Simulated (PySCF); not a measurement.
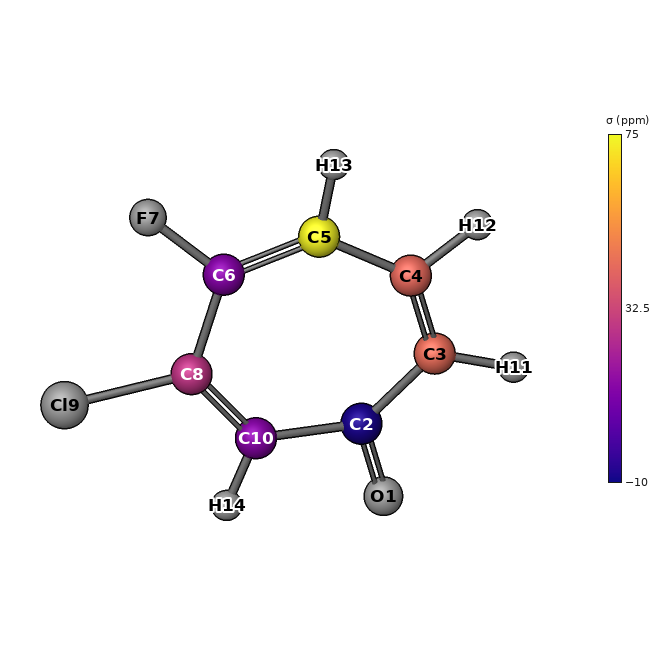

Atoms are coloured by their isotropic NMR shieldings (C only, the others grey). Geometry: a frame of a GFN2-xTB molecular-dynamics simulation, not a minimum. Level of theory: GIAO PBE0/pcSseg-1 NMR shielding, non-relativistic, gas phase (PySCF 2.14.0).

Give the isotropic NMR shieldings of the C atoms atom by atom.

```json
{"atom": "C2", "σ (ppm)": "−8.2"}
{"atom": "C3", "σ (ppm)": "43.7"}
{"atom": "C4", "σ (ppm)": "42.5"}
{"atom": "C5", "σ (ppm)": "73.5"}
{"atom": "C6", "σ (ppm)": "12.9"}
{"atom": "C8", "σ (ppm)": "27.9"}
{"atom": "C10", "σ (ppm)": "13.5"}
```

The PBE0/pcSseg-1 NMR shielding run behind this (14 atoms in its input) took 82 s of wall time on one thread (processor not recorded).
